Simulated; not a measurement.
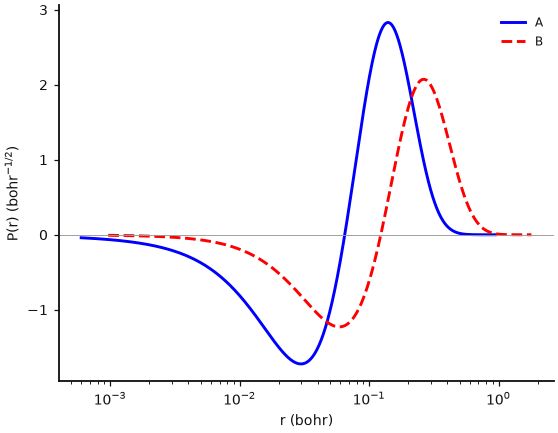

Two nuclei with the same 20 electrons, [Ar] 3d2 (3d3/2: 2), were computed: Po⁶⁴⁺; Te³²⁺. The calculation used the in-house radial solver at this level: Dirac Kohn-Sham, LDA (Slater exchange, Perdew-Wang correlation), spin-unpolarised, spherical densities, finite nucleus.

The plot shows P(r) = r R(r) of the 3p1/2 orbital in both runs (large components where relativistic).

Assign A and B.

A is Po⁶⁴⁺ (⟨r⟩ = 0.149 bohr, eigenvalue −8079 eV); B is Te³²⁺ (⟨r⟩ = 0.285 bohr, eigenvalue −2170 eV). The larger nuclear charge pulls the orbital in.

Cost: two timed runs behind this took 0.07 s of wall time each, on one thread (processor not recorded).
